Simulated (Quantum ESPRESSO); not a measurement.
# AlP/GaP(110) interfaces, stepped through the in-plane cubic lattice constant, part 6 of 10

What law, if any, do the results for AlP/GaP(110) interfaces follow against the in-plane cubic lattice constant?

Quantum ESPRESSO 7.5; plane-wave DFT, PBE, GBRV ultrasoft pseudopotentials.

So far. Step 2 (Relaxing cell and ions, 5.43 Å):  The last row is no step: it is a fresh SCF in the final cell with a new plane-wave basis, +0 meV from the row before. Step 5 (Variable-cell relaxation, 5.43 Å):  The last row is no step: it is a fresh SCF in the final cell with a new plane-wave basis, +0 meV from the row before.

The structure was built from a prototype and need not be the compound's stable phase.

**11. Variable-cell relaxation, 5.447 Å**

System of this step: AlP, held at a = 5.447 Å in the (110) plane. It takes space group Imm2 (No. 44, orthorhombic). The conventional cell has a = 3.852 Å, b = 3.931 Å, c = 5.447 Å, α = 90.00°, β = 90.00°, γ = 90.00°. Nearest to Al lie 4 P at 2.36 to 2.39 Å. Nearest to P lie 4 Al at 2.36 to 2.39 Å. Farther neighbours are not listed.

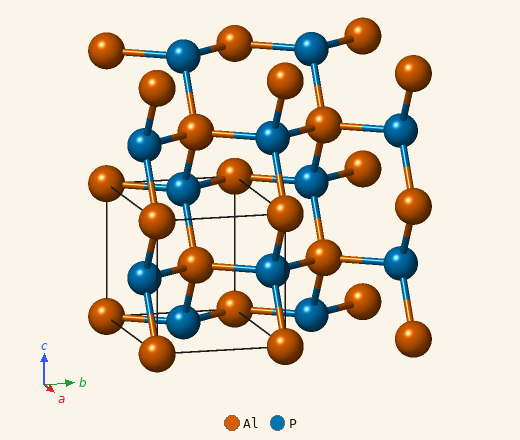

The cell of this step (aluminium orange, phosphorus blue). 1×2×2 cells are drawn. Some periodic images of atoms are drawn too.

m1.first.relax.in reads:

```
&control
  prefix = 'm1.first.relax'
  outdir = './out'
  pseudo_dir = './pseudo'
  nstep = 70
  forc_conv_thr = 0.0004
  calculation = 'vc-relax'
/
&system
  ibrav = 0
  nat = 4
  ntyp = 2
  ecutwfc = 48
  ecutrho = 240
  occupations = 'smearing'
  smearing = 'fd'
  degauss = 0.002
/
&electrons
  conv_thr = 1e-09
  mixing_beta = 0.4
  electron_maxstep = 120
/
&ions
/
&cell
  cell_dofree = 'z'
  press_conv_thr = 0.4
/
ATOMIC_SPECIES
  Al  26.9815  al_pbe_v1.uspp.F.UPF
  P   30.9738  p_pbe_v1.5.uspp.F.UPF
CELL_PARAMETERS angstrom
  5.44700000000000 0.00000000000000 0.00000000000000
  0.00000000000000 3.85161063712312 0.00000000000000
  0.00000000000000 0.00000000000000 3.93056865518415
ATOMIC_POSITIONS crystal
  Al  0.000000000000 0.000000000000 0.000000000000
  P   0.250000000000 0.500000000000 0.000000000000
  Al  0.500000000000 0.500000000000 0.500000000000
  P   0.750000000000 0.000000000000 0.500000000000
K_POINTS automatic
  3 4 4 0 0 0
```

The run is started by

```bash
> OMP_NUM_THREADS=1 mpirun -n 4 pw.x -nk 2 -in m1.first.relax.in > m1.first.relax.out
```

What it wrote:

```text
[banner, memory and clock lines left out]
Program PWSCF v.7.5 starts
[...]
Message from routine setup:
[...]
number of electrons       =        16.00
     number of Kohn-Sham states=           12
     kinetic-energy cutoff     =      48.0000  Ry
     charge density cutoff     =     240.0000  Ry
[...]
number of k points=    18  Fermi-Dirac smearing, width (Ry)=  0.0020
[...]
Dense  grid:    34921 G-vectors     FFT dimensions: (  54,  36,  40)
[...]
Starting wfcs are   16 randomized atomic wfcs
[...]
estimated scf accuracy    <       0.18657058 Ry
[...]
estimated scf accuracy    <       0.02770896 Ry
[...]
estimated scf accuracy    <       0.00438430 Ry
[...]
estimated scf accuracy    <       0.00002714 Ry
[...]
estimated scf accuracy    <       0.00000807 Ry
[...]
estimated scf accuracy    <       0.00000098 Ry
[...]
estimated scf accuracy    <       0.00000016 Ry
[...]
estimated scf accuracy    <       0.00000002 Ry
[...]
estimated scf accuracy    <          1.0E-09 Ry
[...]
the Fermi energy is     5.7185 ev
!    total energy              =     -44.63026094 Ry
     estimated scf accuracy    <          3.6E-11 Ry
     smearing contrib. (-TS)   =      -0.00000000 Ry
     internal energy E=F+TS    =     -44.63026094 Ry
[...]
one-electron contribution =       6.80998945 Ry
     hartree contribution      =       3.76022825 Ry
     xc contribution           =     -20.47516709 Ry
     ewald contribution        =     -34.72531154 Ry
     convergence has been achieved in  10 iterations
[...]
Total force =     0.012664     Total SCF correction =     0.000002
[...]
estimated scf accuracy    <       0.00000725 Ry
[...]
estimated scf accuracy    <       0.00000146 Ry
[...]
estimated scf accuracy    <       0.00000014 Ry
[...]
estimated scf accuracy    <       0.00000011 Ry
[...]
estimated scf accuracy    <          5.3E-09 Ry
[...]
the Fermi energy is     5.7153 ev
!    total energy              =     -44.63040061 Ry
     estimated scf accuracy    <          2.1E-10 Ry
     smearing contrib. (-TS)   =      -0.00000000 Ry
     internal energy E=F+TS    =     -44.63040061 Ry
[...]
one-electron contribution =       6.82853460 Ry
     hartree contribution      =       3.75660292 Ry
     xc contribution           =     -20.47708050 Ry
     ewald contribution        =     -34.73845764 Ry
     convergence has been achieved in   6 iterations
[...]
Total force =     0.006942     Total SCF correction =     0.000016
[...]
estimated scf accuracy    <       0.00000789 Ry
[...]
estimated scf accuracy    <       0.00000158 Ry
[...]
estimated scf accuracy    <       0.00000015 Ry
[...]
estimated scf accuracy    <       0.00000007 Ry
[...]
estimated scf accuracy    <          3.3E-09 Ry
[...]
estimated scf accuracy    <          1.3E-10 Ry
[...]
estimated scf accuracy    <          1.5E-11 Ry
[...]
the Fermi energy is     5.7097 ev
!    total energy              =     -44.63045611 Ry
     estimated scf accuracy    <          8.7E-13 Ry
     smearing contrib. (-TS)   =      -0.00000000 Ry
     internal energy E=F+TS    =     -44.63045611 Ry
[...]
one-electron contribution =       6.84274058 Ry
     hartree contribution      =       3.75375700 Ry
     xc contribution           =     -20.47847202 Ry
     ewald contribution        =     -34.74848166 Ry
     convergence has been achieved in   8 iterations
[...]
Total force =     0.000841     Total SCF correction =     0.000001
[...]
estimated scf accuracy    <       0.00000007 Ry
[...]
estimated scf accuracy    <       0.00000002 Ry
[...]
estimated scf accuracy    <          1.4E-09 Ry
[...]
estimated scf accuracy    <          7.4E-11 Ry
[...]
the Fermi energy is     5.7072 ev
!    total energy              =     -44.63045806 Ry
     estimated scf accuracy    <          3.5E-12 Ry
     smearing contrib. (-TS)   =      -0.00000000 Ry
     internal energy E=F+TS    =     -44.63045806 Ry
[...]
one-electron contribution =       6.83958780 Ry
     hartree contribution      =       3.75423119 Ry
     xc contribution           =     -20.47800107 Ry
     ewald contribution        =     -34.74627598 Ry
     convergence has been achieved in   5 iterations
[...]
Total force =     0.000259     Total SCF correction =     0.000001
[...]
estimated scf accuracy    <       0.00000004 Ry
[...]
estimated scf accuracy    <       0.00000001 Ry
[...]
estimated scf accuracy    <          3.7E-10 Ry
[...]
estimated scf accuracy    <          3.2E-11 Ry
[...]
the Fermi energy is     5.7046 ev
!    total energy              =     -44.63045942 Ry
     estimated scf accuracy    <          1.4E-12 Ry
     smearing contrib. (-TS)   =      -0.00000000 Ry
     internal energy E=F+TS    =     -44.63045942 Ry
[...]
one-electron contribution =       6.83469175 Ry
     hartree contribution      =       3.75501527 Ry
     xc contribution           =     -20.47731931 Ry
     ewald contribution        =     -34.74284713 Ry
     convergence has been achieved in   5 iterations
[...]
Total force =     0.000008     Total SCF correction =     0.000000
[...]
estimated scf accuracy    <       0.00000008 Ry
[...]
estimated scf accuracy    <       0.00000002 Ry
[...]
estimated scf accuracy    <          6.5E-10 Ry
[...]
estimated scf accuracy    <          6.2E-11 Ry
[...]
the Fermi energy is     5.7012 ev
!    total energy              =     -44.63046029 Ry
     estimated scf accuracy    <          7.5E-12 Ry
     smearing contrib. (-TS)   =      -0.00000000 Ry
     internal energy E=F+TS    =     -44.63046029 Ry
[...]
one-electron contribution =       6.82727676 Ry
     hartree contribution      =       3.75622637 Ry
     xc contribution           =     -20.47630899 Ry
     ewald contribution        =     -34.73765443 Ry
     convergence has been achieved in   5 iterations
[...]
Total force =     0.000097     Total SCF correction =     0.000001
[...]
number of electrons       =        16.00
     number of Kohn-Sham states=           12
     kinetic-energy cutoff     =      48.0000  Ry
     charge density cutoff     =     240.0000  Ry
[...]
number of k points=    18  Fermi-Dirac smearing, width (Ry)=  0.0020
[...]
Dense  grid:    34889 G-vectors     FFT dimensions: (  54,  36,  40)
[...]
Starting wfcs are   16 randomized atomic wfcs
[...]
estimated scf accuracy    <       0.19117737 Ry
[...]
estimated scf accuracy    <       0.02614221 Ry
[...]
estimated scf accuracy    <       0.00418250 Ry
[...]
estimated scf accuracy    <       0.00001906 Ry
[...]
estimated scf accuracy    <       0.00000718 Ry
[...]
estimated scf accuracy    <       0.00001111 Ry
[...]
estimated scf accuracy    <       0.00000006 Ry
[...]
estimated scf accuracy    <       0.00000006 Ry
[...]
estimated scf accuracy    <       0.00000001 Ry
[...]
estimated scf accuracy    <          2.5E-10 Ry
[...]
estimated scf accuracy    <          5.7E-11 Ry
[...]
the Fermi energy is     5.6701 ev
!    total energy              =     -44.63046026 Ry
     estimated scf accuracy    <          6.8E-12 Ry
     smearing contrib. (-TS)   =      -0.00000000 Ry
     internal energy E=F+TS    =     -44.63046026 Ry
[...]
one-electron contribution =       6.82727697 Ry
     hartree contribution      =       3.75622524 Ry
     xc contribution           =     -20.47630804 Ry
     ewald contribution        =     -34.73765443 Ry
     convergence has been achieved in  12 iterations
[...]
Total force =     0.000096     Total SCF correction =     0.000001
[...]
```

Run time: 22 s. Hardware: 4 MPI ranks of Arm Neoverse V2, shared host; peak memory 0.34 GiB.

The steps of the relaxation:

| step | energy less that of the first step (eV) | largest force (eV/Å) | volume (Å³) |
| --- | --- | --- | --- |
| 1 | 0.0000 | 0.1628 | 82.46 |
| 2 | -0.0019 | 0.0892 | 82.38 |
| 3 | -0.0027 | 0.0108 | 82.32 |
| 4 | -0.0027 | 0.0033 | 82.33 |
| 5 | -0.0027 | 0.0001 | 82.36 |
| 6 | -0.0027 | 0.0012 | 82.40 |
| 7 | -0.0027 | 0.0012 | 82.40 |

| cell as run | before | after | change |
| --- | --- | --- | --- |
| a (Å) | 5.447 | 5.447 | +0.0 % |
| b (Å) | 3.852 | 3.852 | -0.0 % |
| c (Å) | 3.931 | 3.927 | -0.1 % |
| volume (Å³/atom) | 20.62 | 20.60 | -0.1 % |

Final coordinates:

```xyz
4
Lattice="5.4470 0.0000 0.0000 0.0000 3.8516 0.0000 0.0000 0.0000 3.9274" Properties=species:S:1:pos:R:3 pbc="T T T"
Al   -0.0080    0.0000    0.0000
P     1.3698    1.9258    0.0000
Al    2.7155    1.9258    1.9637
P     4.0933    0.0000    1.9637
```

 The last row is no step: it is a fresh SCF in the final cell with a new plane-wave basis, +0 meV from the row before.

Read from the output:

| Item | Value |
| --- | --- |
| free energy | -607.2283 eV |
| Fermi energy | 5.670 eV |

**12. SCF with pw.x, 5.447 Å**

m1.first.bulk.in reads:

```
&control
  prefix = 'm1.first.bulk'
  outdir = './out'
  pseudo_dir = './pseudo'
  calculation = 'scf'
  tprnfor = .true.
/
&system
  ibrav = 0
  nat = 4
  ntyp = 2
  ecutwfc = 40
  ecutrho = 200
  occupations = 'smearing'
  smearing = 'fd'
  degauss = 0.002
  nbnd = 12
/
&electrons
  conv_thr = 1e-09
  mixing_beta = 0.4
  electron_maxstep = 120
/
ATOMIC_SPECIES
  Al  26.9815  al_pbe_v1.uspp.F.UPF
  P   30.9738  p_pbe_v1.5.uspp.F.UPF
CELL_PARAMETERS angstrom
  5.44700000000000 0.00000000000000 0.00000000000000
  0.00000000000000 3.85161063700000 0.00000000000000
  0.00000000000000 0.00000000000000 3.92742379500000
ATOMIC_POSITIONS crystal
  Al  -0.001472584700 0.000000000000 0.000000000000
  P   0.251472585300 0.500000000000 0.000000000000
  Al  0.498527412900 0.500000000000 0.500000000000
  P   0.751472586400 0.000000000000 0.500000000000
K_POINTS automatic
  6 8 8 0 0 0
```

The run is started by

```bash
> OMP_NUM_THREADS=1 mpirun -n 4 pw.x -nk 4 -in m1.first.bulk.in > m1.first.bulk.out
```

What it wrote:

```text
[banner, memory and clock lines left out]
Program PWSCF v.7.5 starts
[...]
Message from routine setup:
[...]
number of electrons       =        16.00
     number of Kohn-Sham states=           12
     kinetic-energy cutoff     =      40.0000  Ry
     charge density cutoff     =     200.0000  Ry
[...]
number of k points=   100  Fermi-Dirac smearing, width (Ry)=  0.0020
[...]
Dense  grid:    26595 G-vectors     FFT dimensions: (  48,  36,  36)
[...]
Starting wfcs are   16 randomized atomic wfcs
[...]
estimated scf accuracy    <       0.18266185 Ry
[...]
estimated scf accuracy    <       0.02697462 Ry
[...]
estimated scf accuracy    <       0.00430805 Ry
[...]
estimated scf accuracy    <       0.00002418 Ry
[...]
estimated scf accuracy    <       0.00000643 Ry
[...]
estimated scf accuracy    <       0.00000060 Ry
[...]
estimated scf accuracy    <       0.00000028 Ry
[...]
estimated scf accuracy    <          8.5E-09 Ry
[...]
the Fermi energy is     5.6949 ev
!    total energy              =     -44.63490094 Ry
     estimated scf accuracy    <          9.2E-10 Ry
     smearing contrib. (-TS)   =      -0.00000000 Ry
     internal energy E=F+TS    =     -44.63490094 Ry
[...]
one-electron contribution =       6.83099508 Ry
     hartree contribution      =       3.74310278 Ry
     xc contribution           =     -20.47134437 Ry
     ewald contribution        =     -34.73765443 Ry
     convergence has been achieved in   9 iterations
[...]
Total force =     0.000006     Total SCF correction =     0.000003
[...]
```

The job ended after 11 s (4 MPI ranks; peak memory 0.34 GiB; 43 s of CPU time).

This step gave:

| Quantity | Value |
| --- | --- |
| free energy | -607.2888 eV |
| Fermi energy | 5.695 eV |
| valence top, on the run's zero | 4.961 eV |
| conduction bottom, on the run's zero | 6.447 eV |
| gap by band count | 1.486 eV |

**13. Relaxing cell and ions, 5.447 Å**

System of this step: GaP, held at a = 5.447 Å in the (110) plane. Symmetry: Imm2, No. 44, orthorhombic system. Conventional cell: a = 3.852 Å, b = 3.931 Å, c = 5.447 Å, α = 90.00°, β = 90.00°, γ = 90.00°. Nearest to Ga lie 4 P at 2.36 to 2.39 Å. Nearest to P lie 4 Ga at 2.36 to 2.39 Å. Farther neighbours are not listed.

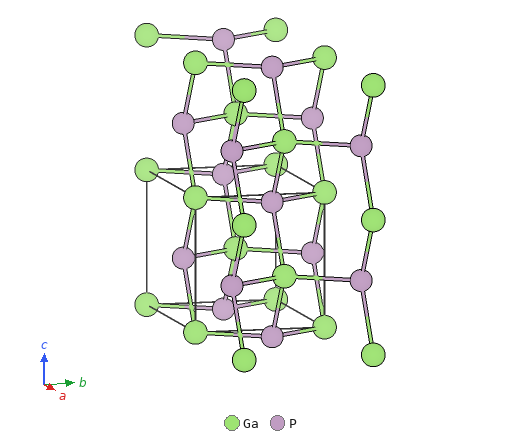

The cell of this step (gallium green, phosphorus pink). 2×1×2 cells are drawn. Some periodic images of atoms are drawn too.

m1.relax.in reads:

```
&control
  prefix = 'm1.relax'
  outdir = './out'
  pseudo_dir = './pseudo'
  nstep = 70
  forc_conv_thr = 0.0004
  calculation = 'vc-relax'
/
&system
  ibrav = 0
  nat = 4
  ntyp = 2
  ecutwfc = 48
  ecutrho = 240
  occupations = 'smearing'
  smearing = 'fd'
  degauss = 0.002
/
&electrons
  conv_thr = 1e-09
  mixing_beta = 0.4
  electron_maxstep = 120
/
&ions
/
&cell
  cell_dofree = 'z'
  press_conv_thr = 0.4
/
ATOMIC_SPECIES
  Ga  69.7230  ga_pbe_v1.4.uspp.F.UPF
  P   30.9738  p_pbe_v1.5.uspp.F.UPF
CELL_PARAMETERS angstrom
  5.44700000000000 0.00000000000000 0.00000000000000
  0.00000000000000 3.85161063712312 0.00000000000000
  0.00000000000000 0.00000000000000 3.93056865518415
ATOMIC_POSITIONS crystal
  Ga  0.000000000000 0.000000000000 0.000000000000
  P   0.250000000000 0.500000000000 0.000000000000
  Ga  0.500000000000 0.500000000000 0.500000000000
  P   0.750000000000 0.000000000000 0.500000000000
K_POINTS automatic
  3 4 4 0 0 0
```

The run is started by

```bash
> OMP_NUM_THREADS=1 mpirun -n 4 pw.x -nk 2 -in m1.relax.in > m1.relax.out
```

What it wrote:

```text
[banner, memory and clock lines left out]
Program PWSCF v.7.5 starts
[...]
Message from routine setup:
[...]
number of electrons       =        48.00
     number of Kohn-Sham states=           29
     kinetic-energy cutoff     =      48.0000  Ry
     charge density cutoff     =     240.0000  Ry
[...]
number of k points=    18  Fermi-Dirac smearing, width (Ry)=  0.0020
[...]
Dense  grid:    34921 G-vectors     FFT dimensions: (  54,  36,  40)
[...]
Starting wfcs are   32 randomized atomic wfcs
[...]
estimated scf accuracy    <      14.13677483 Ry
[...]
estimated scf accuracy    <       1.81364483 Ry
[...]
estimated scf accuracy    <       0.20169257 Ry
[...]
estimated scf accuracy    <       0.00460320 Ry
[...]
estimated scf accuracy    <       0.00059688 Ry
[...]
estimated scf accuracy    <       0.00037287 Ry
[...]
estimated scf accuracy    <       0.00000491 Ry
[...]
estimated scf accuracy    <       0.00000474 Ry
[...]
estimated scf accuracy    <       0.00000003 Ry
[...]
estimated scf accuracy    <       0.00000004 Ry
[...]
estimated scf accuracy    <          4.6E-09 Ry
[...]
the Fermi energy is     8.2996 ev
!    total energy              =    -861.83979557 Ry
     estimated scf accuracy    <          7.5E-11 Ry
     smearing contrib. (-TS)   =      -0.00000000 Ry
     internal energy E=F+TS    =    -861.83979557 Ry
[...]
one-electron contribution =    -796.83308038 Ry
     hartree contribution      =     414.90548285 Ry
     xc contribution           =    -108.97984364 Ry
     ewald contribution        =    -370.93235440 Ry
     convergence has been achieved in  12 iterations
[...]
Total force =     0.011353     Total SCF correction =     0.000006
[...]
estimated scf accuracy    <       0.00000397 Ry
[...]
estimated scf accuracy    <       0.00000080 Ry
[...]
estimated scf accuracy    <       0.00000008 Ry
[...]
estimated scf accuracy    <          3.4E-09 Ry
[...]
the Fermi energy is     8.3388 ev
!    total energy              =    -861.83993010 Ry
     estimated scf accuracy    <          3.6E-10 Ry
     smearing contrib. (-TS)   =      -0.00000000 Ry
     internal energy E=F+TS    =    -861.83993010 Ry
[...]
one-electron contribution =    -796.51023848 Ry
     hartree contribution      =     414.77520777 Ry
     xc contribution           =    -108.98269814 Ry
     ewald contribution        =    -371.12220125 Ry
     convergence has been achieved in   5 iterations
[...]
Total force =     0.006285     Total SCF correction =     0.000289
[...]
estimated scf accuracy    <       0.00000550 Ry
[...]
estimated scf accuracy    <       0.00000110 Ry
[...]
estimated scf accuracy    <       0.00000011 Ry
[...]
estimated scf accuracy    <          6.9E-09 Ry
[...]
estimated scf accuracy    <          5.2E-10 Ry
[...]
estimated scf accuracy    <          8.0E-11 Ry
[...]
the Fermi energy is     8.3817 ev
!    total energy              =    -861.83998323 Ry
     estimated scf accuracy    <          4.4E-12 Ry
     smearing contrib. (-TS)   =      -0.00000000 Ry
     internal energy E=F+TS    =    -861.83998323 Ry
[...]
one-electron contribution =    -796.15718631 Ry
     hartree contribution      =     414.63262910 Ry
     xc contribution           =    -108.98586080 Ry
     ewald contribution        =    -371.32956522 Ry
     convergence has been achieved in   7 iterations
[...]
Total force =     0.000083     Total SCF correction =     0.000012
[...]
estimated scf accuracy    <          8.3E-09 Ry
[...]
estimated scf accuracy    <          1.4E-09 Ry
[...]
estimated scf accuracy    <          1.2E-10 Ry
[...]
estimated scf accuracy    <          2.0E-11 Ry
[...]
the Fermi energy is     8.3788 ev
!    total energy              =    -861.83998336 Ry
     estimated scf accuracy    <          7.8E-13 Ry
     smearing contrib. (-TS)   =      -0.00000000 Ry
     internal energy E=F+TS    =    -861.83998336 Ry
[...]
one-electron contribution =    -796.17946029 Ry
     hartree contribution      =     414.64157662 Ry
     xc contribution           =    -108.98564408 Ry
     ewald contribution        =    -371.31645561 Ry
     convergence has been achieved in   5 iterations
[...]
Total force =     0.000102     Total SCF correction =     0.000008
[...]
number of electrons       =        48.00
     number of Kohn-Sham states=           29
     kinetic-energy cutoff     =      48.0000  Ry
     charge density cutoff     =     240.0000  Ry
[...]
number of k points=    18  Fermi-Dirac smearing, width (Ry)=  0.0020
[...]
Dense  grid:    34793 G-vectors     FFT dimensions: (  54,  36,  40)
[...]
Starting wfcs are   32 randomized atomic wfcs
[...]
estimated scf accuracy    <      15.28029144 Ry
[...]
estimated scf accuracy    <       2.21282067 Ry
[...]
estimated scf accuracy    <       0.25552024 Ry
[...]
estimated scf accuracy    <       0.00330731 Ry
[...]
estimated scf accuracy    <       0.00059067 Ry
[...]
estimated scf accuracy    <       0.00057343 Ry
[...]
estimated scf accuracy    <       0.00000418 Ry
[...]
estimated scf accuracy    <       0.00000421 Ry
[...]
estimated scf accuracy    <       0.00000006 Ry
[...]
estimated scf accuracy    <       0.00000002 Ry
[...]
estimated scf accuracy    <          2.0E-09 Ry
[...]
estimated scf accuracy    <          4.2E-11 Ry
[...]
estimated scf accuracy    <          1.9E-11 Ry
[...]
the Fermi energy is     8.3784 ev
!    total energy              =    -861.83995203 Ry
     estimated scf accuracy    <          3.2E-13 Ry
     smearing contrib. (-TS)   =      -0.00000000 Ry
     internal energy E=F+TS    =    -861.83995203 Ry
[...]
one-electron contribution =    -796.17942915 Ry
     hartree contribution      =     414.64157917 Ry
     xc contribution           =    -108.98564644 Ry
     ewald contribution        =    -371.31645561 Ry
     convergence has been achieved in  14 iterations
[...]
Total force =     0.000105     Total SCF correction =     0.000001
[...]
```

It took 41 s on 4 MPI ranks; peak memory 0.36 GiB.

Relaxation path:

| step | energy less that of the first step (eV) | largest force (eV/Å) | volume (Å³) |
| --- | --- | --- | --- |
| 1 | 0.0000 | 0.1460 | 82.46 |
| 2 | -0.0018 | 0.0809 | 82.34 |
| 3 | -0.0026 | 0.0012 | 82.21 |
| 4 | -0.0026 | 0.0014 | 82.22 |
| 5 | -0.0021 | 0.0014 | 82.22 |

| cell as run | before | after | change |
| --- | --- | --- | --- |
| a (Å) | 5.447 | 5.447 | +0.0 % |
| b (Å) | 3.852 | 3.852 | -0.0 % |
| c (Å) | 3.931 | 3.919 | -0.3 % |
| volume (Å³/atom) | 20.62 | 20.55 | -0.3 % |

The relaxed structure:

```xyz
4
Lattice="5.4470 0.0000 0.0000 0.0000 3.8516 0.0000 0.0000 0.0000 3.9190" Properties=species:S:1:pos:R:3 pbc="T T T"
Ga   -0.0065    0.0000    0.0000
P     1.3683    1.9258    0.0000
Ga    2.7170    1.9258    1.9595
P     4.0918    0.0000    1.9595
```

 The last row is no step: it is a fresh SCF in the final cell with a new plane-wave basis, +0 meV from the row before.

This step gave:

* free energy: -11725.9299 eV
* Fermi energy: 8.378 eV

(Continued in part 7 of 10.)

[Logs are printed without paths, hosts, clocks, repeated set-up lines and the standing remarks that a program may print on its own settings, such as how far it seeks lower states.]

[Hosts, paths, dates, database ids (printed as entryN), source tags and the programs' standing remarks are cut or masked in the printed files.]

[Maps of the electrostatic potential energy from the unnamed code leave out the sawtooth potential of an applied field or a dipole correction, so their vacuum need not be flat; planar profiles and work functions include it.]
